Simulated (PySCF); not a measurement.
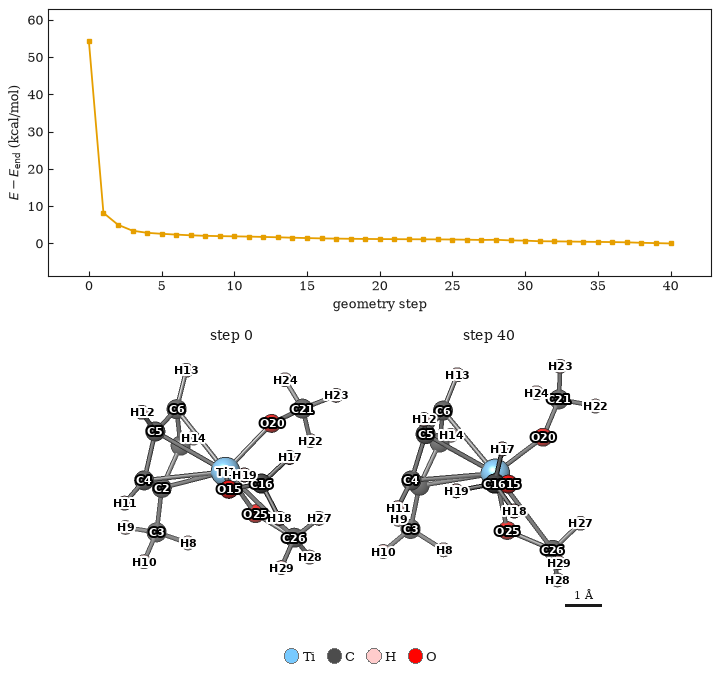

First and last geometry of a relaxation of C9H16O3Ti, with the history of the run. Style: ball-and-stick. Shown at a tilt.

The start comes from GFN2-xTB. Its atoms were then displaced at random by about 0.03 Å.

Theory: PySCF, PBE0-D3(BJ)/def2-SVP geometry optimisation, gas phase. 

Read the history and describe the run.

Answer. The relaxation stopped without meeting its thresholds, so the last structure isn't shown to be converged. The largest move after the best rigid fit is that of an H atom, 1.62 Å. Largest moves by element: H 1.62 Å, O 0.92 Å, C 0.73 Å, Ti 0.38 Å. Near-neighbour distances that change, for instance: C–Ti 2.853 → 3.062 Å, C–Ti 2.297 → 2.425 Å, O–Ti 1.668 → 1.787 Å, C–H 0.981 → 1.090 Å. Bond angles that change, for instance: Ti–O–C 130.8° → 150.1°, Ti–O–C 135.7° → 150.0°, Ti–C–H 130.1° → 118.9°. Among other motions, torsion angles change about C–O by about 125°, O–Ti by about 80°, C–C by about 35°. Over 40 geometry steps the energy falls by 54.3 kcal/mol. The run took 19 min on 2 threads of Intel(R) Xeon(R) 6975P-C, with other jobs on the host.

| step | E − E(0), kcal/mol |
| --- | --- |
| 0 | 0.00 |
| 1 | -46.08 |
| 2 | -49.28 |
| 3 | -50.87 |
| 4 | -51.44 |
| 5 | -51.70 |
| 6 | -51.92 |
| 7 | -52.11 |
| 8 | -52.25 |
| 9 | -52.33 |
| 10 | -52.39 |
| 12 | -52.55 |
| 13 | -52.64 |
| 15 | -52.85 |
| 16 | -52.94 |
| 18 | -53.04 |
| 19 | -53.08 |
| 21 | -53.14 |
| 23 | -53.19 |
| 24 | -53.21 |
| 26 | -53.29 |
| 27 | -53.36 |
| 29 | -53.48 |
| 31 | -53.70 |
| 32 | -53.73 |
| 34 | -53.84 |
| 35 | -53.88 |
| 37 | -54.00 |
| 38 | -54.12 |
| 40 | -54.30 |
